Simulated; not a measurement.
# Hf2NF2 MXene under honeycomb BP, AC: dipole of the cell against applied field, fitted and tested on a withheld row

System: Hf2NF2 MXene under honeycomb BP, AC, 2 F, 2 Hf, 1 N, 1 P and 1 B in the cell. Cell as run: a = 3.228, b = 3.228, c = 26.019 Å, angles 90.0, 90.0, 120.0°, 7 atoms. From the study “Stack of Hf2NF2 MXene under honeycomb BP, shifted by two thirds of the diagonal in a perpendicular field”.

Method: plane-wave DFT, PBE-D4, built-in PAW; response to a field along the normal, atoms held. The program's warnings: vacuum below Fermi and xc potential rough in thin density. There is no gap over 0.03 eV, with or without the field. The first relaxation ran with spin and lost its moment, and the later runs have none; other magnetic states were not tried. Spin-orbit coupling is left out, which matters for the bands of elements this heavy.

Results; the value marked ? is withheld:

```tsv
applied field (V/Å)	dipole of the cell (e·Å)
-0.3	-0.1856
-0.1	?
0	-0.0441
0.1	0.0030
0.5	0.1891
```

Q: What dipole of the cell should the row at applied field = -0.1 V/Å hold? Fit a suitable law to the other rows.

**Law.** In a weak field the induced dipole is proportional to the field, so the points should lie on a straight line whose intercept is the permanent dipole. In symbols, p = c0 + c1 F, with dipole of the cell in e·Å.

**Fit.** Least squares on 4 rows: the means are 0.075 for F and -0.0094 for the value; the sums about the means are Sxx = 0.3275 and Sxy = 0.15335. So c1 = Sxy/Sxx = 0.468244 and c0 = -0.0094 − c1 × 0.075 = -0.044518.

```tsv
applied field (V/Å)	computed	fit	computed − fit
-0.3	-0.1856	-0.18499	-0.00061
0	-0.0441	-0.04452	0.00042
0.1	0.0030	0.00231	0.00069
0.5	0.1891	0.18960	-0.00050
```

The slope, 0.468 e Å²/V, is the response of the cell; times 14.40 eV Å it is a polarisability volume α of 6.74 Å³. Over the cell's area of 9.021 Å², 4πα/A = 9.39 Å, which in a slab model is d (1 − 1/ε).

**Prediction.** At applied field = -0.1 V/Å the law predicts -0.09134 e·Å. The computed value is -0.0912 e·Å, 0.00014 above the prediction (0.2 % of it). The row lies between fitted rows, so this is an interpolation. The miss is smaller than the rms residual of the fit, 0.00057.

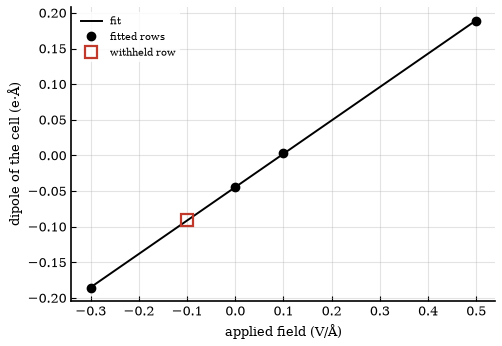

The rows, the fitted law and the withheld row.

Measured cost of this study's runs, whether or not they are used above (PBE-D4, Hf2BPNF2, 7 atoms, k-mesh 18×18×1, cutoff 420 eV), all on 4 threads of Arm Neoverse V2, shared host:

| run | runs | wall time |
| --- | --- | --- |
| SCF, bands and DOS | 2 | 34 to 35 s each |
| SCF and bands | 3 | 20 to 22 s each |

[Logs are printed without paths, hosts, clocks, repeated set-up lines and the standing remarks that a program may print on its own settings, such as how far it seeks lower states.]

[Hosts, paths, dates, database ids (printed as entryN), source tags and the programs' standing remarks are cut or masked in the printed files.]

[Maps of the electrostatic potential energy from the program leave out the sawtooth potential of an applied field or a dipole correction, so their vacuum need not be flat; planar profiles and work functions include it.]
